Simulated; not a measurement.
**Ligand exchange: SiH3Br + CBrF3 → SiH3F + CBr2F2**

Species: SiH3Br `[SiH3]Br`, singlet; CBrF3 (bromofluoroform) `FC(F)(F)Br`, singlet; SiH3F `F[SiH3]`, singlet; CBr2F2 (dibromodifluoromethane) `FC(F)(Br)Br`, singlet. The partners trade Br for F: Si–Br and C–F bonds give way to Si–F and C–Br.

Shapes, held fixed at every level: PBE0-D4/def2-TZVP. Programs: an electronic-structure code. The zero-point and thermal change to 298 K, harmonic and unscaled (PBE0-D4/def2-TZVP), is -1.5 kJ/mol.

| level | kind | ΔH(298 K) (kJ/mol) | less CCSD(T)/def2-TZVPP |
| --- | --- | --- | --- |
| HF/def2-TZVPP | Hartree–Fock | +19.1 | +21.9 |
| PBE0-D4/def2-TZVPP | global hybrid | +9.4 | +12.2 |
| r2SCAN0-D4/def2-TZVPP | global hybrid | +10.1 | +12.9 |
| wB97X-V/def2-TZVPP | range-separated hybrid | +4.4 | +7.2 |
| B2PLYP/def2-TZVPP | double hybrid | -5.8 | -3.0 |
| MP2/def2-SVP | perturbation theory | +25.9 | +28.7 |
| CCSD(T)/def2-SVP | coupled cluster or CI | +30.9 | +33.7 |
| CCSD(T)/def2-TZVPP | coupled cluster or CI | -2.8 | 0.0 |

The highest level, CCSD(T)/def2-TZVPP, gives ΔH(298 K) = -2.8 kJ/mol; the levels span -5.8 to +30.9. That is about zero within the method's error. They disagree on the sign: 6 of 8 are positive. The column of differences is taken from that level and isn't an error. No measured value is set beside it here. Relativity is left out for Br. Outer-core shells of Br are correlated, in sets that cover them unevenly.

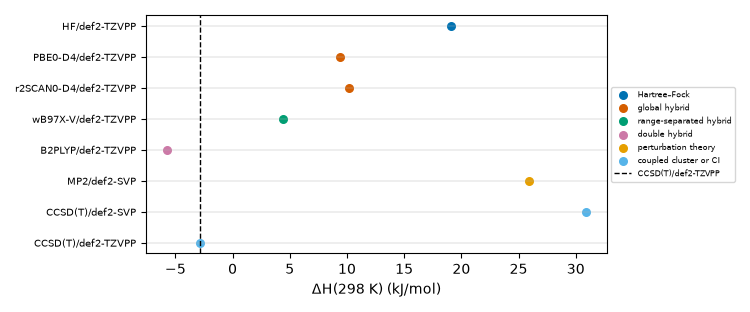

The values of the table, level by level.

Run times: 28 timed runs behind this (inputs of 5 atoms) took 0.25 to 43 s of wall time each (median 2.4 s), on 2 to 4 threads of various Arm Neoverse and Intel Xeon processors (where recorded). Among them: CCSD(T)/def2-SVP single point (4 runs), 0.25 to 3.3 s each; PBE0-D4/def2-TZVP vibrational analysis (4 runs), 7.5 to 43 s each. This isn't a like-for-like benchmark. Some hosts were shared with other jobs. The program was a development build.
